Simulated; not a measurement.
SnSe (slab, 4 atoms in the cell), run with an electronic-structure code.

```
crystal:
  lattice:
    - [5.363282367, 0.0, 0.0]
    - [0.0, 5.4727371092, 0.0]
    - [0.0, 0.0, 30.0]
  atoms:
    - { symbol: Sn, position: [0.0, 0.0, 0.5] }
    - { symbol: Sn, position: [0.5, 0.5, 0.5] }
    - { symbol: Se, position: [0.0, 0.5, 0.5330427386] }
    - { symbol: Se, position: [0.5, 0.0, 0.4669572614] }
  periodic: [true, true, false]
basis:
  ecutwfc: 420
kpoints:
  mp_grid: { grid: [8, 8, 1] }
hamiltonian:
  xc: pbe
  dispersion: d3bj
scf:
  occupations: { method: fermi_dirac, width: 2.0 }
  max_iter: 60
output:
  forces: true
  eigenvalues: true
  stress: true
relax:
  adjacent_minimum: "off"
  f_tol: 0.01
  max_steps: 40
```

Run as:
```bash
dft run input.yaml --threads 2 --pin off --max-ram 5120MiB --backend cpu --events-out ev --progress --plain --runs-dir out
```

> Will this run converge, and how?

It ended with an error after 9 iterations. The residual is still falling at the last step (down to 10⁻⁸). The input holds a fault, a smearing of electronvolts: scf.occupations set to {"method": "Fermi-Dirac", "width": 2.0} (from {"method": "gaussian", "width": 0.1}). The program's message: refused after 9 iterations: slab_electrons_in_vacuum = 1.56e-3 (threshold 1.00e-6); electrons that its smearing lays highest leave the slab for the vacuum on both its sides, from a quarter of the vector that does not repeat out to the cut: the least energy of a wave there at their k-point stands 19.1 eV under their level, and 1.56e-3 e/Å² of theirs stand a quarter out or further, so that the energy and levels can hang on that vector's length …

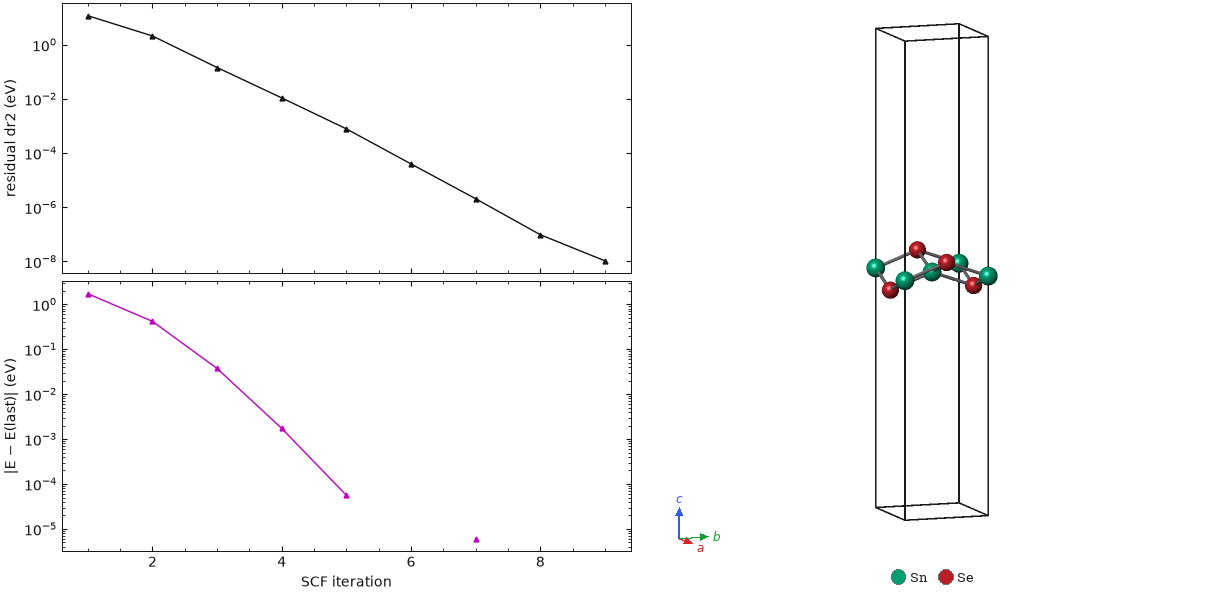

Beside the plot: the structure.

SCF iterations of a calculation: density residual dr2, distance of the Harris–Foulkes energy from its last value. Energy differences below 3 × 10⁻⁶ eV aren't drawn. The starting density is a sum of atomic densities corrected by a trained network.

The run behind this (4 atoms in its input) lasted 4.8 min of wall time on 2 threads of Intel Xeon 6975P-C (Granite Rapids), with a peak memory of 4.4 GiB. The host was shared, so the time is rough. The program was a development build.
